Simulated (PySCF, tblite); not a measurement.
# C2H2BrF: protonation, part 2 of 4

tblite 0.8.0 and PySCF 2.14.0. Atoms count from 0.

### 12 Single point (C₂H₂BrF): B3LYP-D3(BJ)/def2-TZVP in chloroform

Geometry: PBE0-D3(BJ)/def2-SVPD.

The job: settings as JSON, then the geometry in Å.

```
{"job": {"kind": "sp", "xc": "B3LYP", "basis": "def2-TZVP", "d3": "d3bj", "grid": 2, "solvent": "chloroform"}, "charge": 0, "multiplicity": 1}
F     -1.801392     0.388995     0.028705
C     -0.649089    -0.281464     0.000718
C      0.510907     0.365135    -0.011849
Br     2.141559    -0.556422    -0.051215
H     -0.772840    -1.365467    -0.009158
H      0.579294     1.452860    -0.001249
```

Log:

```text
final grid: 57840 points
cycle   1  E = -2751.4908381383  dE = -1.745e-04  |g| = 9.779e-03  |ddm| = 7.791e-02
cycle   2  E = -2751.4908218397  dE =  1.630e-05  |g| = 1.509e-02  |ddm| = 1.667e-02
cycle   3  E = -2751.4908569451  dE = -3.511e-05  |g| = 1.297e-03  |ddm| = 8.316e-03
cycle   4  E = -2751.4908572170  dE = -2.719e-07  |g| = 7.239e-04  |ddm| = 1.627e-03
cycle   5  E = -2751.4908573265  dE = -1.095e-07  |g| = 2.128e-04  |ddm| = 5.964e-04
cycle   6  E = -2751.4908573369  dE = -1.046e-08  |g| = 7.061e-05  |ddm| = 1.905e-04
cycle   7  E = -2751.4908573377  dE = -7.039e-10  |g| = 1.363e-05  |ddm| = 4.926e-05
converged SCF energy = -2751.4908573377
```

Run time: 7.8 s. Hardware: 1 thread of Intel Xeon at 2.50GHz, shared host; peak memory 0.58 GiB.

### 13 Single point (C2H3BrF+, FCC=[Br+]): B3LYP-D3(BJ)/def2-TZVP in chloroform

Geometry: PBE0-D3(BJ)/def2-SVPD.

The job: settings as JSON, then the geometry in Å.

```
{"job": {"kind": "sp", "xc": "B3LYP", "basis": "def2-TZVP", "d3": "d3bj", "grid": 2, "solvent": "chloroform"}, "charge": 1, "multiplicity": 1}
F     -1.707522     0.539122     0.080463
C     -0.694745    -0.269856    -0.262630
C      0.597559     0.356749    -0.006639
Br     2.151562    -0.404614    -0.361833
H     -0.743169    -1.234429     0.296997
H      0.623252     1.364539     0.438873
H     -0.759525    -0.566679    -1.335286
```

Log:

```text
final grid: 63216 points
cycle   1  E = -2751.8380792621  dE = -4.222e-04  |g| = 4.399e-02  |ddm| = 1.377e-01
cycle   2  E = -2751.8370650658  dE =  1.014e-03  |g| = 8.209e-02  |ddm| = 7.423e-02
cycle   3  E = -2751.8384990411  dE = -1.434e-03  |g| = 6.204e-03  |ddm| = 4.858e-02
cycle   4  E = -2751.8385050933  dE = -6.052e-06  |g| = 2.237e-03  |ddm| = 5.579e-03
cycle   5  E = -2751.8385060800  dE = -9.867e-07  |g| = 4.760e-04  |ddm| = 1.667e-03
cycle   6  E = -2751.8385061200  dE = -3.995e-08  |g| = 1.185e-04  |ddm| = 3.269e-04
cycle   7  E = -2751.8385061222  dE = -2.270e-09  |g| = 3.236e-05  |ddm| = 8.789e-05
converged SCF energy = -2751.8385061222
```

It took 9.9 s on 1 thread of Intel Xeon at 2.50GHz, shared host; peak memory 0.6 GiB.

### 14 Optimising the geometry with GFN2-xTB

This step treats C2H3BrF+, `[F+]=CCBr`.

The job: settings as JSON, then the geometry in Å.

```
{"job": {"kind": "relax", "xc": "GFN2-xTB", "basis": "xTB"}, "charge": 1, "multiplicity": 1}
F     -1.785100     0.382900     0.023400
C     -0.659800    -0.272800    -0.022300
C      0.528400     0.357500    -0.008700
Br     2.139100    -0.541800    -0.071800
H     -0.776100    -1.369300     0.002200
H      0.568300     1.451100    -0.010000
H      0.652700     0.149300    -1.049700
```

Log:

```text
step      E/eV     max force
  0    -381.45152    3.596
  1    -381.71399    1.891
  2    -381.90348    1.634
  3    -382.09566    1.103
  4    -382.14482    0.813
  5    -382.21603    0.818
  6    -382.27888    0.670
  7    -382.32550    0.581
  8    -382.34299    0.431
  9    -382.36021    0.399
 10    -382.37152    0.328
 11    -382.37729    0.242
 12    -382.38087    0.173
 13    -382.38415    0.195
 14    -382.38848    0.237
 15    -382.39240    0.170
 16    -382.39459    0.131
 17    -382.39612    0.130
 18    -382.39797    0.192
 19    -382.40017    0.217
 20    -382.40199    0.142
 21    -382.40306    0.086
 22    -382.40378    0.091
 23    -382.40456    0.142
 24    -382.40568    0.165
 25    -382.40703    0.140
 26    -382.40845    0.130
 27    -382.41011    0.167
 28    -382.41242    0.186
 29    -382.41542    0.218
 30    -382.41856    0.188
 31    -382.42079    0.114
 32    -382.42209    0.084
 33    -382.42292    0.108
 34    -382.42340    0.107
 35    -382.42391    0.067
 36    -382.42416    0.055
 37    -382.42442    0.063
 38    -382.42464    0.071
 39    -382.42495    0.059
 40    -382.42520    0.026
 41    -382.42523    0.024
 42    -382.42527    0.023
 43    -382.42530    0.023
 44    -382.42534    0.015
 45    -382.42536    0.006
```

Along the way: (not every step is listed)

| step | energy from step 0 (eV) | largest force (eV/Å) |
| --- | --- | --- |
| 0 | 0.0000 | 3.5963 |
| 1 | -0.2625 | 1.8912 |
| 2 | -0.4520 | 1.6338 |
| 3 | -0.6441 | 1.1033 |
| 4 | -0.6933 | 0.8131 |
| 5 | -0.7645 | 0.8178 |
| 6 | -0.8274 | 0.6704 |
| 7 | -0.8740 | 0.5809 |
| 8 | -0.8915 | 0.4309 |
| 11 | -0.9258 | 0.2419 |
| 14 | -0.9370 | 0.2372 |
| 17 | -0.9446 | 0.1296 |
| 20 | -0.9505 | 0.1423 |
| 23 | -0.9530 | 0.1420 |
| 26 | -0.9569 | 0.1300 |
| 29 | -0.9639 | 0.2179 |
| 32 | -0.9706 | 0.0837 |
| 35 | -0.9724 | 0.0667 |
| 38 | -0.9731 | 0.0706 |
| 40 | -0.9737 | 0.0265 |
| 41 | -0.9737 | 0.0244 |
| 42 | -0.9737 | 0.0232 |
| 43 | -0.9738 | 0.0232 |
| 44 | -0.9738 | 0.0153 |
| 45 | -0.9738 | 0.0064 |

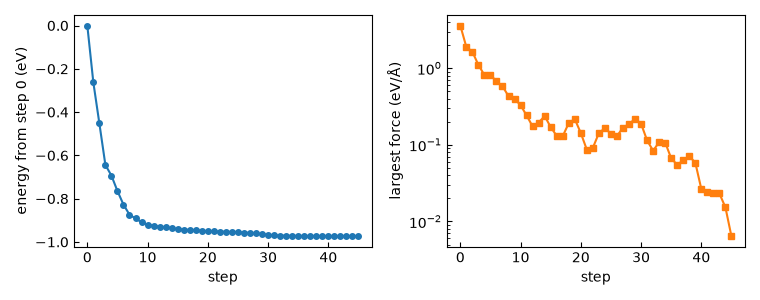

Energy and largest force along the relaxation.

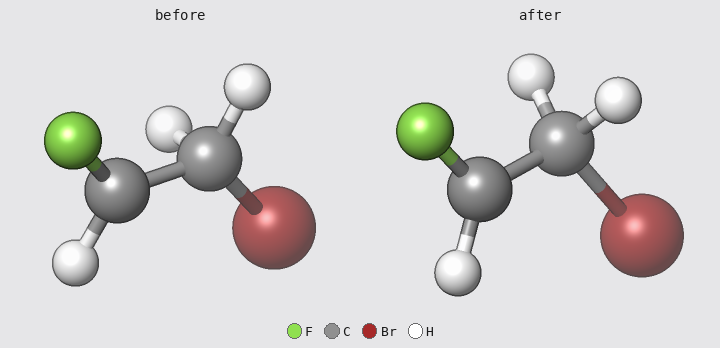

The geometry before (left) and after (right).

Distances of close pairs at the start and the end, largest changes first:

| bond | before (Å) | after (Å) | change (Å) |
| --- | --- | --- | --- |
| C2–Br3 | 1.846 | 1.936 | +0.090 |
| C1–C2 | 1.345 | 1.425 | +0.080 |
| C2–H6 | 1.069 | 1.112 | +0.043 |
| F0–C1 | 1.303 | 1.275 | -0.028 |
| C2–H5 | 1.094 | 1.112 | +0.017 |
| C1–H4 | 1.103 | 1.094 | -0.009 |

The end geometry stands in the next job.

### 15 Infrared spectrum with GFN2-xTB

The job: settings as JSON, then the geometry in Å.

```
{"job": {"kind": "ir", "xc": "GFN2-xTB", "basis": "xTB"}, "charge": 1, "multiplicity": 1}
F     -1.783472     0.277378    -0.200331
C     -0.684917    -0.332000     0.018573
C      0.551021     0.301248    -0.299440
Br     2.186192    -0.673572     0.054175
H     -0.791106    -1.331442     0.450339
H      0.624752     1.290423     0.202464
H      0.564916     0.624867    -1.362708
```

Log:

```text
mode    cm-1     km/mol
  1     109.8     61.57
  2     222.1     22.61
  3     338.1     13.38
  4     423.2     54.04
  5     688.4     15.25
  6     788.4      6.62
  7     922.4      0.03
  8    1067.5     57.58
  9    1107.9    109.14
 10    1167.5     45.68
 11    1200.3     79.70
 12    1422.9    311.64
 13    2715.9    133.12
 14    2787.0    101.46
 15    2952.5    110.73
ZPE 107.148  H(298)-E 122.969  G(298)-E 30.605 kJ/mol  S 309.79 J/(mol K)
```

The strongest bands and the atoms that carry them (share of the mass-weighted mode):

| cm⁻¹ | km/mol | atoms |
| --- | --- | --- |
| 110 | 61.6 | C1 31 %, F0 29 %, H4 17 %, C2 10 % |
| 1068 | 57.6 | H6 37 %, H5 37 %, C1 13 %, C2 11 % |
| 1108 | 109.1 | C2 32 %, H6 24 %, H5 24 %, H4 17 % |
| 1200 | 79.7 | H4 58 %, F0 19 %, C1 15 % |
| 1423 | 311.6 | C1 67 %, F0 18 % |
| 2716 | 133.1 | H5 47 %, H6 45 % |
| 2787 | 101.5 | H6 48 %, H5 46 % |
| 2952 | 110.7 | H4 92 % |

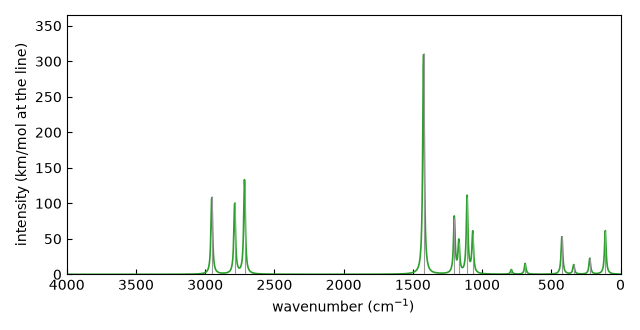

The infrared spectrum from these modes, unscaled. Lines are broadened to a width of 14 cm⁻¹ (Lorentzian).

### 16 Geometry optimisation at PBE0-D3(BJ)/def2-SVPD

This step treats C₂H₃BrF+, `[F+]=CCBr`.

Settings changed since step 15:

```diff
@@ -1,2 +1,2 @@
-{"job": {"kind": "ir", "xc": "GFN2-xTB", "basis": "xTB"}, "charge": 1, "multiplicity": 1}
+{"job": {"xc": "PBE0", "basis": "def2-SVPD", "d3": "d3bj", "grid": 1, "kind": "geom"}, "charge": 1, "multiplicity": 1}
 F     -1.783472     0.277378    -0.200331
```

Log:

```text
step   0  E = -2750.72165301  max force = 0.023315
step   1  E = -2750.72262396  max force = 0.012906
step   2  E = -2750.72271987  max force = 0.014482
step   3  E = -2750.72381708  max force = 0.004896
step   4  E = -2750.72400677  max force = 0.002958
step   5  E = -2750.72410309  max force = 0.001752
step   6  E = -2750.72441689  max force = 0.005808
step   7  E = -2750.72461678  max force = 0.005071
step   8  E = -2750.72528195  max force = 0.006211
step   9  E = -2750.72569817  max force = 0.008873
step  10  E = -2750.72813017  max force = 0.033959
step  11  E = -2750.72443773  max force = 0.034527
step  12  E = -2750.72377800  max force = 0.040673
step  13  E = -2750.73475627  max force = 0.012378
step  14  E = -2750.74094953  max force = 0.019259
step  15  E = -2750.74128289  max force = 0.019699
step  16  E = -2750.74401933  max force = 0.009070
step  17  E = -2750.74487848  max force = 0.011468
step  18  E = -2750.74567772  max force = 0.004015
step  19  E = -2750.74581136  max force = 0.001679
step  20  E = -2750.74582891  max force = 0.000449
step  21  E = -2750.74583023  max force = 0.000091
optimisation converged
```

Run time: 4.2 min. Hardware: 1 thread of Intel Xeon at 2.50GHz, shared host; peak memory 0.61 GiB.

Relaxation path: (the energy doesn't fall at every step)

| step | energy from step 0 (eV) | largest force component (eV/Å) |
| --- | --- | --- |
| 0 | 0.0000 | 1.1989 |
| 1 | -0.0264 | 0.6637 |
| 2 | -0.0290 | 0.7447 |
| 3 | -0.0589 | 0.2518 |
| 4 | -0.0640 | 0.1521 |
| 5 | -0.0667 | 0.0901 |
| 6 | -0.0752 | 0.2987 |
| 7 | -0.0806 | 0.2608 |
| 8 | -0.0987 | 0.3194 |
| 9 | -0.1101 | 0.4563 |
| 10 | -0.1763 | 1.7462 |
| 11 | -0.0758 | 1.7755 |
| 12 | -0.0578 | 2.0915 |
| 13 | -0.3566 | 0.6365 |
| 14 | -0.5251 | 0.9903 |
| 15 | -0.5342 | 1.0130 |
| 16 | -0.6086 | 0.4664 |
| 17 | -0.6320 | 0.5897 |
| 18 | -0.6537 | 0.2065 |
| 19 | -0.6574 | 0.0863 |
| 20 | -0.6579 | 0.0231 |
| 21 | -0.6579 | 0.0047 |

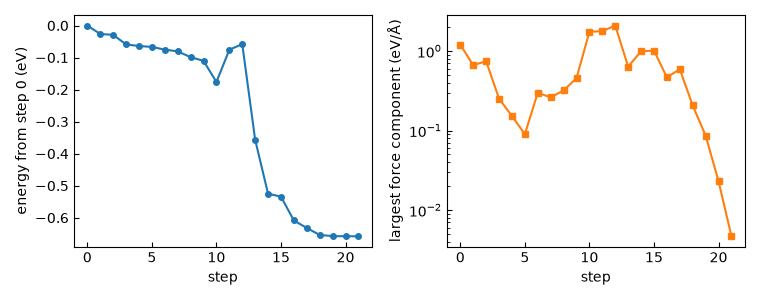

Energy and force, step by step.

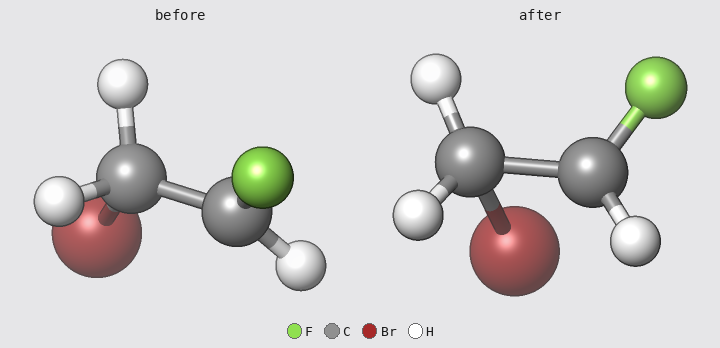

Before and after, at one scale.

Distances of close pairs at the start and the end, largest changes first:

| bond | before (Å) | after (Å) | change (Å) |
| --- | --- | --- | --- |
| C1–Br3 | 2.892 | 2.147 | -0.744 |
| C2–Br3 | 1.936 | 1.988 | +0.052 |
| C1–C2 | 1.425 | 1.449 | +0.024 |
| C2–H6 | 1.112 | 1.095 | -0.017 |
| C2–H5 | 1.112 | 1.095 | -0.017 |
| F0–C1 | 1.275 | 1.280 | +0.005 |
| C1–H4 | 1.094 | 1.097 | +0.004 |

The end geometry stands in the next job.

| at the end point | value |
| --- | --- |
| point group (found at 0.08 Å tolerance) | C1 |
| rotational constants (GHz, main isotopes) | 11.915, 3.062, 2.640 |

### 17 Single point (C2H3BrF+, F[C@H]1C[Br+]1): B3LYP-D3(BJ)/def2-TZVP

Geometry: PBE0-D3(BJ)/def2-SVPD.

The job: settings as JSON, then the geometry in Å.

```
{"job": {"kind": "sp", "xc": "B3LYP", "basis": "def2-TZVP", "d3": "d3bj", "grid": 2}, "charge": 1, "multiplicity": 1}
F     -0.726886     0.263392     1.388601
C     -0.510664    -0.191831     0.211938
C      0.472168     0.450439    -0.637278
Br     1.385202    -1.184004     0.032523
H     -1.257314    -0.903782    -0.162112
H      0.960790     1.350540    -0.249663
H      0.340852     0.373349    -1.721145
```

Log:

```text
coarse grid: 30408 points
cycle   1  E = -2751.7041631295  dE = -1.965e-01  |g| = 6.487e-01  |ddm| = 2.151e+00
cycle   2  E = -2751.5947705276  dE =  1.094e-01  |g| = 1.039e+00  |ddm| = 8.607e-01
cycle   3  E = -2751.7708194818  dE = -1.760e-01  |g| = 1.696e-01  |ddm| = 5.277e-01
cycle   4  E = -2751.7742821474  dE = -3.463e-03  |g| = 2.676e-02  |ddm| = 1.035e-01
cycle   5  E = -2751.7743666125  dE = -8.447e-05  |g| = 1.258e-02  |ddm| = 2.627e-02
cycle   6  E = -2751.7744064562  dE = -3.984e-05  |g| = 3.265e-03  |ddm| = 1.074e-02
cycle   7  E = -2751.7744085697  dE = -2.113e-06  |g| = 1.470e-03  |ddm| = 3.204e-03
final grid: 63216 points
cycle   8  E = -2751.7744269187  dE =  1.259e-06  |g| = 2.688e-03  |ddm| = 3.312e-03
cycle   9  E = -2751.7744222562  dE =  4.662e-06  |g| = 5.044e-03  |ddm| = 6.073e-03
cycle  10  E = -2751.7744287200  dE = -6.464e-06  |g| = 2.591e-04  |ddm| = 4.027e-03
cycle  11  E = -2751.7744287355  dE = -1.550e-08  |g| = 2.594e-05  |ddm| = 1.822e-04
cycle  12  E = -2751.7744287356  dE = -1.328e-10  |g| = 5.561e-06  |ddm| = 1.722e-05
converged SCF energy = -2751.7744287356
```

Run time: 15 s. Hardware: 1 thread of Intel Xeon at 2.50GHz, shared host; peak memory 0.58 GiB.

### 18 Single point (C2H3BrF+, F[C@H]1C[Br+]1): B3LYP-D3(BJ)/def2-TZVP in acetone

Geometry: PBE0-D3(BJ)/def2-SVPD.

Settings changed since step 17:

```diff
@@ -1,2 +1,2 @@
-{"job": {"kind": "sp", "xc": "B3LYP", "basis": "def2-TZVP", "d3": "d3bj", "grid": 2}, "charge": 1, "multiplicity": 1}
+{"job": {"kind": "sp", "xc": "B3LYP", "basis": "def2-TZVP", "d3": "d3bj", "grid": 2, "solvent": "acetone"}, "charge": 1, "multiplicity": 1}
 F     -0.726886     0.263392     1.388601
```

Log:

```text
final grid: 63216 points
cycle   1  E = -2751.8706312391  dE = -4.590e-04  |g| = 4.363e-02  |ddm| = 1.713e-01
cycle   2  E = -2751.8698662879  dE =  7.650e-04  |g| = 7.573e-02  |ddm| = 7.374e-02
cycle   3  E = -2751.8710727066  dE = -1.206e-03  |g| = 3.116e-03  |ddm| = 4.332e-02
cycle   4  E = -2751.8710745972  dE = -1.891e-06  |g| = 7.537e-04  |ddm| = 2.545e-03
cycle   5  E = -2751.8710746751  dE = -7.790e-08  |g| = 3.734e-04  |ddm| = 7.026e-04
cycle   6  E = -2751.8710747005  dE = -2.538e-08  |g| = 1.053e-04  |ddm| = 2.992e-04
cycle   7  E = -2751.8710747024  dE = -1.911e-09  |g| = 2.864e-05  |ddm| = 1.001e-04
converged SCF energy = -2751.8710747024
```

Run time: 11 s. Hardware: 1 thread of Intel Xeon at 2.50GHz, shared host; peak memory 0.61 GiB.

### 19 Single point (C₂H₃BrF+, F[C@H]1C[Br+]1): B3LYP-D3(BJ)/def2-TZVP in chloroform

Geometry: PBE0-D3(BJ)/def2-SVPD.

Settings changed since step 18:

```diff
@@ -1,2 +1,2 @@
-{"job": {"kind": "sp", "xc": "B3LYP", "basis": "def2-TZVP", "d3": "d3bj", "grid": 2, "solvent": "acetone"}, "charge": 1, "multiplicity": 1}
+{"job": {"kind": "sp", "xc": "B3LYP", "basis": "def2-TZVP", "d3": "d3bj", "grid": 2, "solvent": "chloroform"}, "charge": 1, "multiplicity": 1}
 F     -0.726886     0.263392     1.388601
```

Log:

```text
final grid: 63216 points
cycle   1  E = -2751.8538526712  dE = -2.336e-04  |g| = 3.546e-02  |ddm| = 1.353e-01
cycle   2  E = -2751.8532979171  dE =  5.548e-04  |g| = 6.291e-02  |ddm| = 6.126e-02
cycle   3  E = -2751.8541517633  dE = -8.538e-04  |g| = 2.716e-03  |ddm| = 3.676e-02
cycle   4  E = -2751.8541532045  dE = -1.441e-06  |g| = 5.456e-04  |ddm| = 2.103e-03
cycle   5  E = -2751.8541532464  dE = -4.186e-08  |g| = 1.804e-04  |ddm| = 4.812e-04
cycle   6  E = -2751.8541532532  dE = -6.836e-09  |g| = 5.700e-05  |ddm| = 1.736e-04
converged SCF energy = -2751.8541532532
```

It took 11 s on 1 thread of Intel Xeon at 2.50GHz, shared host; peak memory 0.61 GiB.

### 20 Relaxing the molecule with GFN2-xTB

This step treats C2H3BrF+, `F/C=C/[BrH+]`.

The job: settings as JSON, then the geometry in Å.

```
{"job": {"kind": "relax", "xc": "GFN2-xTB", "basis": "xTB"}, "charge": 1, "multiplicity": 1}
F     -1.785100     0.382900     0.023400
C     -0.659800    -0.272800    -0.022300
C      0.528400     0.357500    -0.008700
Br     2.139100    -0.541800    -0.071800
H     -0.776100    -1.369300     0.002200
H      0.568300     1.451100    -0.010000
H      3.502900    -1.238600     0.062100
```

Log:

```text
step      E/eV     max force
  0    -380.87573    3.186
  1    -381.11060    2.017
  2    -381.26308    1.623
  3    -381.39040    2.040
  4    -381.57905    1.713
  5    -381.67163    1.626
  6    -381.75977    1.171
  7    -381.89490    1.408
  8    -381.95395    1.289
  9    -382.03580    1.195
 10    -382.16561    1.117
 11    -382.24710    1.124
 12    -382.30471    0.573
 13    -382.31765    0.358
 14    -382.32349    0.509
 15    -382.33104    0.319
 16    -382.34631    0.274
 17    -382.36504    0.468
 18    -382.37789    0.460
 19    -382.38518    0.293
 20    -382.38899    0.121
 21    -382.39047    0.094
 22    -382.39127    0.053
 23    -382.39149    0.028
 24    -382.39155    0.022
 25    -382.39159    0.018
 26    -382.39164    0.021
 27    -382.39170    0.021
 28    -382.39175    0.024
 29    -382.39181    0.024
 30    -382.39189    0.030
 31    -382.39206    0.041
 32    -382.39228    0.042
 33    -382.39248    0.034
 34    -382.39260    0.034
 35    -382.39271    0.031
 36    -382.39284    0.034
 37    -382.39299    0.038
 38    -382.39312    0.030
 39    -382.39320    0.029
 40    -382.39328    0.029
 41    -382.39340    0.027
 42    -382.39358    0.027
 43    -382.39375    0.023
 44    -382.39382    0.016
 45    -382.39385    0.010
```

Along the way: (not every step is listed)

| step | energy from step 0 (eV) | largest force (eV/Å) |
| --- | --- | --- |
| 0 | 0.0000 | 3.1861 |
| 1 | -0.2349 | 2.0168 |
| 2 | -0.3874 | 1.6234 |
| 3 | -0.5147 | 2.0396 |
| 4 | -0.7033 | 1.7128 |
| 5 | -0.7959 | 1.6262 |
| 6 | -0.8840 | 1.1713 |
| 7 | -1.0192 | 1.4080 |
| 8 | -1.0782 | 1.2891 |
| 11 | -1.3714 | 1.1239 |
| 14 | -1.4478 | 0.5094 |
| 17 | -1.4893 | 0.4682 |
| 20 | -1.5133 | 0.1206 |
| 23 | -1.5158 | 0.0283 |
| 26 | -1.5159 | 0.0213 |
| 29 | -1.5161 | 0.0237 |
| 32 | -1.5166 | 0.0419 |
| 35 | -1.5170 | 0.0311 |
| 38 | -1.5174 | 0.0295 |
| 40 | -1.5176 | 0.0288 |
| 41 | -1.5177 | 0.0271 |
| 42 | -1.5179 | 0.0273 |
| 43 | -1.5180 | 0.0233 |
| 44 | -1.5181 | 0.0157 |
| 45 | -1.5181 | 0.0097 |

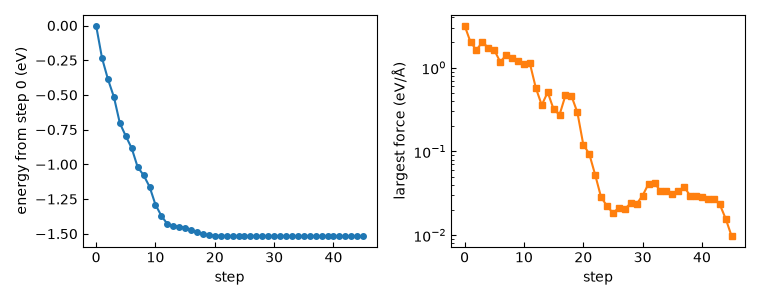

Energy and force, step by step.

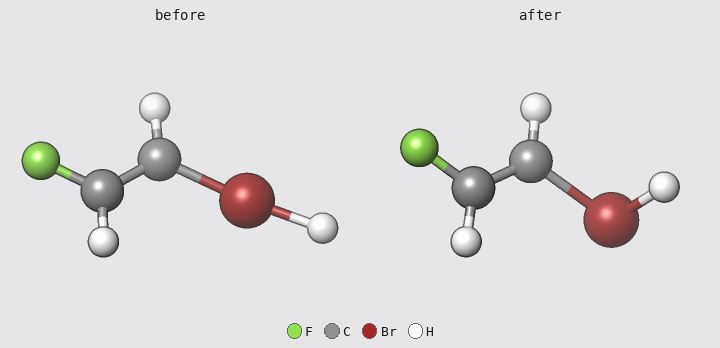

Before and after, at one scale.

Close pairs (by a distance rule), those that changed most:

| bond | before (Å) | after (Å) | change (Å) |
| --- | --- | --- | --- |
| Br3–H6 | 1.537 | 1.425 | -0.112 |
| C2–Br3 | 1.846 | 1.927 | +0.081 |
| C1–H4 | 1.103 | 1.086 | -0.017 |
| C2–H5 | 1.094 | 1.081 | -0.013 |
| C1–C2 | 1.345 | 1.332 | -0.013 |
| F0–C1 | 1.303 | 1.299 | -0.004 |

The next job starts from the end point, and lists it.

### 21 Infrared spectrum with GFN2-xTB

The job: settings as JSON, then the geometry in Å.

```
{"job": {"kind": "ir", "xc": "GFN2-xTB", "basis": "xTB"}, "charge": 1, "multiplicity": 1}
F     -1.620131     0.389652     0.331129
C     -0.590987    -0.323872    -0.015583
C      0.610461     0.245841    -0.090476
Br     2.149860    -0.783122    -0.624319
H     -0.826276    -1.366486    -0.207882
H      0.810861     1.298170     0.054502
H      2.983770    -0.691211     0.527522
```

Log:

```text
mode    cm-1     km/mol
  1     142.9    138.86
  2     218.4      9.94
  3     240.4     25.76
  4     335.6     10.07
  5     623.9     49.71
  6     690.7     46.84
  7     697.6      6.82
  8     936.5     45.23
  9    1120.1     36.20
 10    1197.1     80.80
 11    1231.5     18.83
 12    1621.3    111.90
 13    2144.4    107.77
 14    3033.1     17.80
 15    3063.0     42.35
ZPE 103.456  H(298)-E 120.062  G(298)-E 26.615 kJ/mol  S 313.42 J/(mol K)
```

The strongest bands and the atoms that carry them (share of the mass-weighted mode):

| cm⁻¹ | km/mol | atoms |
| --- | --- | --- |
| 143 | 138.9 | H6 82 % |
| 624 | 49.7 | H6 93 % |
| 691 | 46.8 | H5 41 %, C2 26 %, C1 22 % |
| 936 | 45.2 | H4 60 %, H5 28 %, C1 11 % |
| 1197 | 80.8 | H4 58 %, F0 25 %, C1 17 % |
| 1621 | 111.9 | C1 56 %, C2 38 % |
| 2144 | 107.8 | H6 99 % |
| 3063 | 42.4 | H5 91 % |

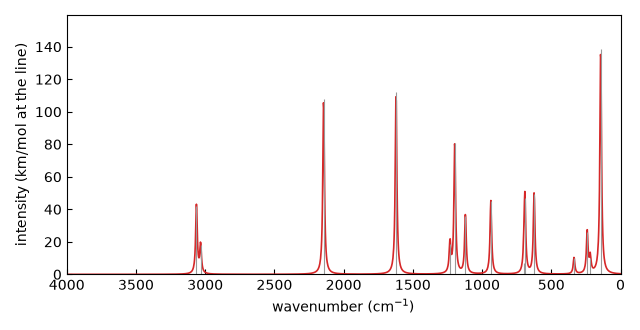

The infrared spectrum from these modes, unscaled. Lines are broadened to a width of 14 cm⁻¹ (Lorentzian).

(Part 2 of 4 ends here.)
